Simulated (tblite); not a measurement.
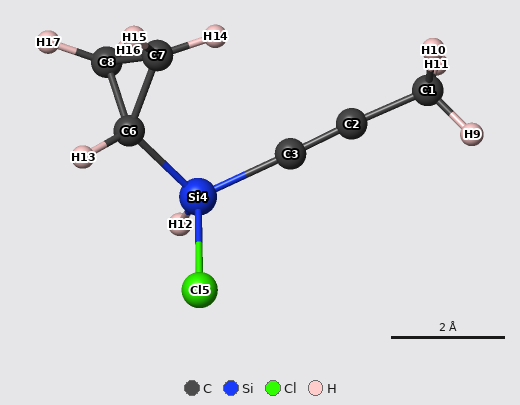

Figure 1. The input geometry (ball-and-stick view, seen on its broad side; atoms are numbered from 1 in the order of the input). Bond lengths as drawn: Cl–Si 2.13 Å, C–C 1.22 to 1.50 Å, C–H 1.08 to 1.13 Å, C–Si 1.82 to 1.83 Å and H–Si 1.47 Å.

**Geometry relaxation of C6H9ClSi (part 1 of 2)**

The run: geometry relaxation of C6H9ClSi. Method and program: GFN2-xTB geometry optimisation, gas phase (tblite 0.8.0).

The input:
```
{"job": {"kind": "relax", "xc": "GFN2-xTB", "basis": "xTB"}, "charge": 0, "multiplicity": 1}
C      3.403700     0.630300    -0.367600
C      2.118300    -0.024300    -0.022700
C      1.092100    -0.596800     0.288100
Si    -0.459000    -1.450300     0.702300
Cl    -0.436500    -1.921600     2.779300
C     -1.876000    -0.311600     0.455200
C     -1.568000     1.074600    -0.025400
C     -2.296200     0.108100    -0.917600
H      4.239100     0.235700     0.267200
H      3.320200     1.710500    -0.184200
H      3.632700     0.415800    -1.426900
H     -0.557300    -2.708500    -0.049800
H     -2.725800    -0.433700     1.187000
H     -0.554100     1.362600    -0.377200
H     -2.139400     1.860700     0.523800
H     -1.813900    -0.274000    -1.804300
H     -3.387000     0.334500    -1.037100
```

The first line tells a small driver script what to run in tblite; the rest is the geometry in Å.

Launched with:
```bash
OMP_NUM_THREADS=1 python <driver script> task.json out
```

The program's output:
```
step      E/eV     max force
  0    -643.72966    1.810
  1    -643.90805    1.876
  2    -643.91254    3.929
  3    -644.00469    0.527
  4    -644.02048    0.375
  5    -644.03725    0.324
  6    -644.04555    0.304
  7    -644.05222    0.207
  8    -644.05644    0.209
  9    -644.06049    0.186
 10    -644.06309    0.106
 11    -644.06453    0.080
 12    -644.06548    0.073
 13    -644.06652    0.098
 14    -644.06780    0.100
 15    -644.06908    0.085
 16    -644.07015    0.075
 17    -644.07120    0.080
 18    -644.07245    0.105
 19    -644.07369    0.098
 20    -644.07452    0.059
 21    -644.07501    0.063
 22    -644.07547    0.060
 23    -644.07609    0.089
 24    -644.07677    0.085
 25    -644.07723    0.041
 26    -644.07745    0.034
 27    -644.07761    0.033
 28    -644.07778    0.047
 29    -644.07794    0.038
 30    -644.07803    0.024
 31    -644.07809    0.023
 32    -644.07814    0.022
 33    -644.07820    0.030
 34    -644.07826    0.026
 35    -644.07830    0.013
 36    -644.07832    0.012
 37    -644.07834    0.010
 38    -644.07836    0.014
 39    -644.07838    0.013
 40    -644.07840    0.011
 41    -644.07842    0.010
```

Trajectory as extended XYZ (Å, eV, eV/Å), 28 of the 42 frames kept, from step=0 to step=41:
```
17
Properties=species:S:1:pos:R:3:forces:R:3 step=0 energy=-643.72966
C     3.4037    0.6303   -0.3676   -0.4150  -0.6090   0.3920
C     2.1183   -0.0243   -0.0227    0.4580  -0.0180   0.1060
C     1.0921   -0.5968    0.2881    1.4790   0.7350  -0.4380
Si   -0.4590   -1.4503    0.7023    0.2730  -1.3620   1.1610
Cl   -0.4365   -1.9216    2.7793    0.0310   0.1800  -0.9570
C    -1.8760   -0.3116    0.4552   -1.0910  -0.1050   0.5130
C    -1.5680    1.0746   -0.0254   -0.2510   0.8680  -0.0010
C    -2.2962    0.1081   -0.9176   -1.4520   0.9570   0.2340
H     4.2391    0.2357    0.2672   -0.8100   0.2120  -0.4880
H     3.3202    1.7105   -0.1842    0.0270  -0.3400  -0.2050
H     3.6327    0.4158   -1.4269   -0.0890   0.2370   0.5030
H    -0.5573   -2.7085   -0.0498    0.0170   0.0250   0.0780
H    -2.7258   -0.4337    1.1870    0.9490   0.3830  -0.7270
H    -0.5541    1.3626   -0.3772   -0.8070  -0.2840   0.7450
H    -2.1394    1.8607    0.5238    0.6170  -0.4530  -0.9410
H    -1.8139   -0.2740   -1.8043    0.0090   0.0310   0.1510
H    -3.3870    0.3345   -1.0371    1.0550  -0.4570  -0.1260
17
Properties=species:S:1:pos:R:3:forces:R:3 step=2 energy=-643.91254
C     3.3896    0.6139   -0.3568    0.6450   0.6380  -0.3720
C     2.1598   -0.0122   -0.0255   -3.2340  -1.9430   1.0970
C     1.1093   -0.5910    0.2831    2.4990   1.2520  -0.6920
Si   -0.4450   -1.4875    0.7407    0.0220   0.2850  -0.0060
Cl   -0.4349   -1.9155    2.7443    0.0530  -0.0100  -0.2400
C    -1.9002   -0.3128    0.4621    0.9270  -0.0360  -0.6000
C    -1.5817    1.0912   -0.0273   -0.2170  -0.6740  -0.1060
C    -2.3289    0.1382   -0.9084    0.9040  -0.1590  -0.0510
H     4.2113    0.2414    0.2517   -0.0210  -0.1330   0.0950
H     3.3209    1.6963   -0.1920   -0.0050  -0.1350  -0.1020
H     3.6291    0.4243   -1.4083   -0.0100   0.0880   0.0870
H    -0.5564   -2.7097   -0.0476    0.0260  -0.1360   0.0220
H    -2.6989   -0.4192    1.1674   -0.2890   0.2170   0.3300
H    -0.5812    1.3525   -0.3497   -0.0800  -0.1140   0.3600
H    -2.1205    1.8513    0.4921   -0.1810   0.5680  -0.1090
H    -1.8175   -0.2698   -1.7921   -0.2530   0.2650   0.5310
H    -3.3617    0.3205   -1.0436   -0.7860   0.0260  -0.2440
17
Properties=species:S:1:pos:R:3:forces:R:3 step=3 energy=-644.00469
C     3.3935    0.6187   -0.3595   -0.0310   0.1250  -0.0860
C     2.1453   -0.0224   -0.0192   -0.0840  -0.2060   0.1630
C     1.1202   -0.5863    0.2803   -0.0760  -0.1730   0.0680
Si   -0.4428   -1.4854    0.7428    0.1930   0.2410  -0.1230
Cl   -0.4343   -1.9152    2.7398    0.0560  -0.0140  -0.1840
C    -1.8916   -0.3126    0.4554    0.4630  -0.2480  -0.0370
C    -1.5855    1.0839   -0.0287    0.0110  -0.0460   0.0650
C    -2.3200    0.1383   -0.9079   -0.0120  -0.1120  -0.2160
H     4.2093    0.2404    0.2517   -0.0210  -0.1250   0.0940
H     3.3208    1.6938   -0.1935   -0.0360   0.0140  -0.0700
H     3.6286    0.4256   -1.4061   -0.0060   0.0590  -0.0210
H    -0.5561   -2.7113   -0.0474    0.0410  -0.0690   0.0540
H    -2.7007   -0.4164    1.1699    0.0300   0.2110   0.0490
H    -0.5834    1.3509   -0.3448   -0.0780  -0.1100   0.3400
H    -2.1212    1.8564    0.4894   -0.1070   0.3730  -0.1950
H    -1.8206   -0.2667   -1.7856   -0.0750   0.1540   0.2550
H    -3.3686    0.3202   -1.0464   -0.2680  -0.0750  -0.1570
17
Properties=species:S:1:pos:R:3:forces:R:3 step=5 energy=-644.03725
C     3.3903    0.6212   -0.3611   -0.0630  -0.1040   0.0740
C     2.1467   -0.0324   -0.0104    0.3040   0.1030  -0.0450
C     1.1224   -0.5936    0.2824   -0.1030  -0.1830   0.0810
Si   -0.4300   -1.4816    0.7419   -0.0080  -0.0770  -0.2030
Cl   -0.4306   -1.9152    2.7239    0.0630  -0.0480   0.0120
C    -1.8751   -0.3205    0.4511   -0.2080   0.1060   0.0710
C    -1.5919    1.0803   -0.0256   -0.0590   0.1430   0.1060
C    -2.3242    0.1391   -0.9094   -0.1830  -0.0600   0.1090
H     4.2024    0.2348    0.2538   -0.0220  -0.0490   0.0420
H     3.3185    1.6931   -0.1986   -0.0640   0.0990  -0.0110
H     3.6275    0.4303   -1.4048   -0.0150   0.0100  -0.0910
H    -0.5533   -2.7148   -0.0435    0.0550  -0.0050   0.0680
H    -2.6926   -0.4023    1.1687    0.1910   0.0690  -0.0350
H    -0.5896    1.3437   -0.3215    0.1120  -0.0280   0.1520
H    -2.1240    1.8754    0.4725   -0.0730   0.1260  -0.1550
H    -1.8235   -0.2586   -1.7731    0.1070   0.0070  -0.1360
H    -3.3799    0.3132   -1.0563   -0.0350  -0.1100  -0.0390
17
Properties=species:S:1:pos:R:3:forces:R:3 step=6 energy=-644.04555
C     3.3885    0.6206   -0.3605    0.0050  -0.0640   0.0480
C     2.1498   -0.0360   -0.0069    0.1490   0.0560  -0.0410
C     1.1242   -0.5982    0.2839    0.0860  -0.0700   0.0190
Si   -0.4256   -1.4817    0.7379   -0.1240  -0.1030  -0.1530
Cl   -0.4280   -1.9161    2.7181    0.0630  -0.0540   0.0500
C    -1.8726   -0.3213    0.4504   -0.2380   0.1830   0.0470
C    -1.5956    1.0813   -0.0225   -0.0460   0.1180   0.0260
C    -2.3285    0.1382   -0.9080   -0.0960  -0.0220   0.1030
H     4.1994    0.2318    0.2553   -0.0070  -0.0170   0.0230
H     3.3164    1.6945   -0.2008   -0.0620   0.0450   0.0060
H     3.6268    0.4324   -1.4059   -0.0280  -0.0030  -0.0500
H    -0.5512   -2.7164   -0.0407    0.0490  -0.0300   0.0350
H    -2.6862   -0.3956    1.1679    0.1080   0.0020   0.0480
H    -0.5899    1.3404   -0.3097    0.1110  -0.0070   0.0910
H    -2.1265    1.8851    0.4631   -0.0820   0.0730  -0.1020
H    -1.8227   -0.2553   -1.7706    0.0990  -0.0020  -0.1510
H    -3.3853    0.3084   -1.0609    0.0150  -0.1060   0.0020
17
Properties=species:S:1:pos:R:3:forces:R:3 step=8 energy=-644.05644
C     3.3885    0.6196   -0.3593    0.0760   0.0390  -0.0240
C     2.1566   -0.0403   -0.0035   -0.0890  -0.0370  -0.0180
C     1.1322   -0.6075    0.2864    0.1320  -0.0140  -0.0250
Si   -0.4268   -1.4837    0.7263   -0.1140   0.0300   0.0170
Cl   -0.4212   -1.9201    2.7123    0.0490  -0.0390  -0.0040
C    -1.8760   -0.3147    0.4512   -0.0330   0.0990   0.0350
C    -1.6018    1.0876   -0.0194   -0.0100   0.0580  -0.1060
C    -2.3349    0.1359   -0.9052    0.0980   0.0590  -0.0660
H     4.1958    0.2271    0.2586    0.0340   0.0330  -0.0060
H     3.3107    1.6968   -0.2032   -0.0300  -0.0550   0.0240
H     3.6242    0.4348   -1.4085   -0.0240  -0.0110   0.0320
H    -0.5462   -2.7216   -0.0365    0.0160  -0.0960  -0.0410
H    -2.6761   -0.3874    1.1727   -0.0940  -0.0510   0.1800
H    -0.5861    1.3357   -0.2895    0.0030   0.0190   0.0240
H    -2.1347    1.9023    0.4463   -0.0700   0.0110  -0.0460
H    -1.8187   -0.2498   -1.7718    0.0020   0.0220  -0.0090
H    -3.3925    0.2971   -1.0667    0.0530  -0.0680   0.0330
17
Properties=species:S:1:pos:R:3:forces:R:3 step=9 energy=-644.06049
C     3.3905    0.6198   -0.3592    0.0300   0.0320  -0.0240
C     2.1590   -0.0415   -0.0036   -0.1110  -0.0520  -0.0120
C     1.1371   -0.6128    0.2873    0.0440  -0.0370  -0.0210
Si   -0.4312   -1.4837    0.7211   -0.0220   0.0730   0.0660
Cl   -0.4170   -1.9230    2.7108    0.0380  -0.0270  -0.0480
C    -1.8796   -0.3086    0.4531    0.0480   0.0250   0.0440
C    -1.6043    1.0925   -0.0209   -0.0080   0.0180  -0.0980
C    -2.3352    0.1363   -0.9057    0.1220   0.0750  -0.0820
H     4.1958    0.2263    0.2600    0.0530   0.0470  -0.0160
H     3.3074    1.6966   -0.2033   -0.0090  -0.0570   0.0280
H     3.6225    0.4353   -1.4092   -0.0030  -0.0100   0.0370
H    -0.5437   -2.7264   -0.0359   -0.0010  -0.0730  -0.0440
H    -2.6746   -0.3860    1.1798   -0.1150  -0.0320   0.1430
H    -0.5836    1.3346   -0.2814   -0.0470   0.0360   0.0030
H    -2.1403    1.9092    0.4386   -0.0520   0.0000  -0.0430
H    -1.8164   -0.2473   -1.7737   -0.0210   0.0170   0.0450
H    -3.3935    0.2906   -1.0677    0.0520  -0.0360   0.0230
17
Properties=species:S:1:pos:R:3:forces:R:3 step=11 energy=-644.06453
C     3.3923    0.6198   -0.3592   -0.0450  -0.0260   0.0100
C     2.1592   -0.0435   -0.0054   -0.0250  -0.0280  -0.0130
C     1.1418   -0.6209    0.2875   -0.0560  -0.0550  -0.0140
Si   -0.4360   -1.4817    0.7186    0.0440   0.0170   0.0290
Cl   -0.4110   -1.9274    2.7073    0.0260  -0.0230  -0.0460
C    -1.8831   -0.3008    0.4578    0.0410  -0.0160   0.0370
C    -1.6075    1.0989   -0.0257   -0.0070  -0.0050   0.0170
C    -2.3314    0.1399   -0.9081    0.0330   0.0010   0.0130
H     4.1984    0.2280    0.2603    0.0420   0.0450  -0.0230
H     3.3037    1.6946   -0.2017    0.0030  -0.0150   0.0260
H     3.6211    0.4351   -1.4087    0.0220  -0.0060   0.0090
H    -0.5413   -2.7331   -0.0369   -0.0150   0.0330   0.0020
H    -2.6772   -0.3859    1.1919   -0.0280   0.0180  -0.0100
H    -0.5830    1.3360   -0.2740   -0.0470   0.0610  -0.0220
H    -2.1481    1.9154    0.4286   -0.0360   0.0090  -0.0450
H    -1.8142   -0.2449   -1.7748    0.0140  -0.0170   0.0320
H    -3.3911    0.2826   -1.0675    0.0340   0.0080  -0.0020
17
Properties=species:S:1:pos:R:3:forces:R:3 step=12 energy=-644.06548
C     3.3917    0.6192   -0.3590   -0.0390  -0.0330   0.0160
C     2.1581   -0.0447   -0.0061    0.0130  -0.0170  -0.0120
C     1.1419   -0.6237    0.2870   -0.0440  -0.0390  -0.0190
Si   -0.4360   -1.4809    0.7192    0.0180  -0.0180  -0.0010
Cl   -0.4090   -1.9289    2.7054    0.0250  -0.0280  -0.0180
C    -1.8829   -0.2994    0.4598    0.0100  -0.0020   0.0240
C    -1.6083    1.1001   -0.0266   -0.0040   0.0000   0.0540
C    -2.3294    0.1411   -0.9084   -0.0050  -0.0390   0.0470
H     4.2001    0.2298    0.2596    0.0220   0.0350  -0.0220
H     3.3031    1.6935   -0.2006   -0.0050  -0.0050   0.0220
H     3.6213    0.4349   -1.4082    0.0180  -0.0050   0.0020
H    -0.5412   -2.7338   -0.0372   -0.0170   0.0590   0.0150
H    -2.6787   -0.3857    1.1944    0.0120   0.0280  -0.0530
H    -0.5842    1.3379   -0.2732   -0.0260   0.0640  -0.0250
H    -2.1506    1.9165    0.4255   -0.0370   0.0150  -0.0390
H    -1.8134   -0.2449   -1.7742    0.0350  -0.0280   0.0150
H    -3.3894    0.2812   -1.0674    0.0240   0.0150  -0.0060
17
Properties=species:S:1:pos:R:3:forces:R:3 step=14 energy=-644.06780
C     3.3887    0.6163   -0.3578    0.0210  -0.0050   0.0030
C     2.1557   -0.0500   -0.0079    0.0650  -0.0120   0.0020
C     1.1411   -0.6325    0.2840    0.0260   0.0190  -0.0380
Si   -0.4361   -1.4801    0.7203   -0.0510  -0.0480  -0.0270
Cl   -0.4023   -1.9348    2.6998    0.0230  -0.0390   0.0540
C    -1.8814   -0.2959    0.4657   -0.0320   0.0270  -0.0110
C    -1.6107    1.1031   -0.0254   -0.0010   0.0150   0.0520
C    -2.3249    0.1406   -0.9063   -0.0370  -0.0740   0.0560
H     4.2051    0.2358    0.2567   -0.0260  -0.0070  -0.0020
H     3.3006    1.6904   -0.1967   -0.0340   0.0000   0.0060
H     3.6228    0.4341   -1.4066   -0.0040   0.0010  -0.0040
H    -0.5422   -2.7320   -0.0371   -0.0300   0.0530   0.0040
H    -2.6815   -0.3829    1.1975    0.0500   0.0280  -0.0750
H    -0.5888    1.3468   -0.2721    0.0080   0.0560  -0.0180
H    -2.1598    1.9213    0.4148   -0.0360   0.0100  -0.0060
H    -1.8091   -0.2464   -1.7711    0.0580  -0.0380   0.0100
H    -3.3843    0.2782   -1.0677    0.0000   0.0140  -0.0070
17
Properties=species:S:1:pos:R:3:forces:R:3 step=15 energy=-644.06908
C     3.3873    0.6145   -0.3571    0.0490   0.0170  -0.0090
C     2.1555   -0.0539   -0.0089    0.0680  -0.0180   0.0130
C     1.1412   -0.6379    0.2812    0.0460   0.0420  -0.0420
Si   -0.4371   -1.4803    0.7202   -0.0490  -0.0250  -0.0110
Cl   -0.3974   -1.9395    2.6974    0.0190  -0.0400   0.0720
C    -1.8805   -0.2932    0.4693   -0.0220   0.0280  -0.0220
C    -1.6123    1.1054   -0.0234   -0.0050   0.0190   0.0090
C    -2.3226    0.1384   -0.9039   -0.0240  -0.0470   0.0240
H     4.2078    0.2394    0.2550   -0.0380  -0.0320   0.0160
H     3.2982    1.6884   -0.1942   -0.0460   0.0010  -0.0050
H     3.6235    0.4337   -1.4057   -0.0140   0.0070  -0.0090
H    -0.5436   -2.7297   -0.0370   -0.0420   0.0200  -0.0190
H    -2.6822   -0.3803    1.1978    0.0350   0.0210  -0.0460
H    -0.5916    1.3538   -0.2715    0.0070   0.0420  -0.0060
H    -2.1667    1.9250    0.4077   -0.0280  -0.0040   0.0140
H    -1.8050   -0.2482   -1.7685    0.0520  -0.0360   0.0280
H    -3.3813    0.2766   -1.0682   -0.0090   0.0060  -0.0070
17
Properties=species:S:1:pos:R:3:forces:R:3 step=17 energy=-644.07120
C     3.3877    0.6128   -0.3567    0.0360   0.0250  -0.0160
C     2.1590   -0.0613   -0.0097    0.0300  -0.0280   0.0200
C     1.1425   -0.6446    0.2747    0.0140   0.0360  -0.0210
Si   -0.4401   -1.4808    0.7202    0.0350   0.0370   0.0370
Cl   -0.3884   -1.9495    2.6973    0.0110  -0.0260   0.0380
C    -1.8794   -0.2879    0.4738    0.0280   0.0070  -0.0110
C    -1.6151    1.1099   -0.0209   -0.0140   0.0140  -0.0710
C    -2.3198    0.1333   -0.8999    0.0190   0.0430  -0.0500
H     4.2104    0.2429    0.2536   -0.0150  -0.0520   0.0390
H     3.2915    1.6854   -0.1904   -0.0420   0.0080  -0.0180
H     3.6241    0.4336   -1.4052   -0.0110   0.0170  -0.0210
H    -0.5487   -2.7256   -0.0383   -0.0590  -0.0270  -0.0470
H    -2.6823   -0.3749    1.1968   -0.0200   0.0080   0.0330
H    -0.5961    1.3673   -0.2709   -0.0160   0.0140   0.0130
H    -2.1794    1.9303    0.3975   -0.0100  -0.0310   0.0350
H    -1.7958   -0.2530   -1.7621    0.0230  -0.0260   0.0520
H    -3.3772    0.2741   -1.0695   -0.0110  -0.0180  -0.0110
17
Properties=species:S:1:pos:R:3:forces:R:3 step=18 energy=-644.07245
C     3.3890    0.6124   -0.3569    0.0070   0.0100  -0.0090
C     2.1627   -0.0659   -0.0096    0.0010  -0.0250   0.0140
C     1.1436   -0.6469    0.2702   -0.0160   0.0180   0.0010
Si   -0.4410   -1.4805    0.7211    0.0780   0.0490   0.0460
Cl   -0.3831   -1.9559    2.6990    0.0070  -0.0120  -0.0010
C    -1.8784   -0.2846    0.4759    0.0440  -0.0020   0.0040
C    -1.6170    1.1129   -0.0212   -0.0160   0.0090  -0.0810
C    -2.3181    0.1312   -0.8986    0.0340   0.0730  -0.0670
H     4.2110    0.2431    0.2539    0.0040  -0.0430   0.0380
H     3.2864    1.6842   -0.1889   -0.0260   0.0080  -0.0210
H     3.6241    0.4340   -1.4056    0.0000   0.0230  -0.0220
H    -0.5535   -2.7235   -0.0405   -0.0600  -0.0220  -0.0400
H    -2.6824   -0.3717    1.1963   -0.0350   0.0050   0.0620
H    -0.5990    1.3756   -0.2705   -0.0230   0.0000   0.0170
H    -2.1866    1.9320    0.3931   -0.0020  -0.0370   0.0370
H    -1.7895   -0.2569   -1.7571    0.0090  -0.0210   0.0420
H    -3.3751    0.2725   -1.0706   -0.0070  -0.0320  -0.0180
17
Properties=species:S:1:pos:R:3:forces:R:3 step=20 energy=-644.07452
C     3.3914    0.6115   -0.3572   -0.0250  -0.0230   0.0090
C     2.1696   -0.0750   -0.0092   -0.0260   0.0010  -0.0110
C     1.1449   -0.6498    0.2625   -0.0320  -0.0030   0.0360
Si   -0.4393   -1.4787    0.7249    0.0440   0.0190   0.0070
Cl   -0.3734   -1.9679    2.7017    0.0040   0.0070  -0.0460
C    -1.8757   -0.2782    0.4798    0.0170   0.0000   0.0140
C    -1.6213    1.1189   -0.0248   -0.0040   0.0030  -0.0120
C    -2.3140    0.1308   -0.8986    0.0200   0.0290  -0.0250
H     4.2122    0.2419    0.2560    0.0130  -0.0040   0.0060
H     3.2763    1.6821   -0.1873    0.0090  -0.0070  -0.0170
H     3.6243    0.4361   -1.4072    0.0180   0.0250  -0.0020
H    -0.5654   -2.7198   -0.0457   -0.0470   0.0320   0.0050
H    -2.6835   -0.3655    1.1978    0.0060   0.0100   0.0440
H    -0.6050    1.3904   -0.2695   -0.0060  -0.0090   0.0080
H    -2.1995    1.9328    0.3876    0.0010  -0.0220   0.0330
H    -1.7776   -0.2653   -1.7471    0.0020  -0.0110  -0.0140
H    -3.3713    0.2677   -1.0735    0.0070  -0.0480  -0.0340
17
Properties=species:S:1:pos:R:3:forces:R:3 step=21 energy=-644.07501
C     3.3915    0.6108   -0.3571   -0.0160  -0.0220   0.0080
C     2.1704   -0.0770   -0.0093   -0.0180   0.0110  -0.0180
C     1.1448   -0.6503    0.2616   -0.0140   0.0010   0.0350
Si   -0.4379   -1.4779    0.7261   -0.0070   0.0030  -0.0120
Cl   -0.3711   -1.9703    2.7012    0.0050   0.0070  -0.0370
C    -1.8747   -0.2767    0.4810   -0.0030   0.0070   0.0060
C    -1.6224    1.1203   -0.0262    0.0020   0.0010   0.0210
C    -2.3125    0.1317   -0.8993    0.0050  -0.0110   0.0030
H     4.2127    0.2415    0.2566    0.0020   0.0060  -0.0060
H     3.2742    1.6814   -0.1874    0.0140  -0.0130  -0.0120
H     3.6247    0.4372   -1.4075    0.0170   0.0190   0.0070
H    -0.5692   -2.7183   -0.0469   -0.0410   0.0460   0.0150
H    -2.6836   -0.3640    1.1994    0.0310   0.0120   0.0200
H    -0.6065    1.3934   -0.2690    0.0070  -0.0050   0.0030
H    -2.2022    1.9323    0.3871   -0.0020  -0.0110   0.0300
H    -1.7749   -0.2674   -1.7451    0.0070  -0.0070  -0.0270
H    -3.3702    0.2654   -1.0750    0.0110  -0.0450  -0.0350
```

Timing: the GFN2-xTB geometry optimisation behind this (17 atoms in its input) took 0.57 s of wall time on one thread of Arm Neoverse N1, with a peak memory of 0.18 GiB. The host was shared with other jobs, which can slow a run.
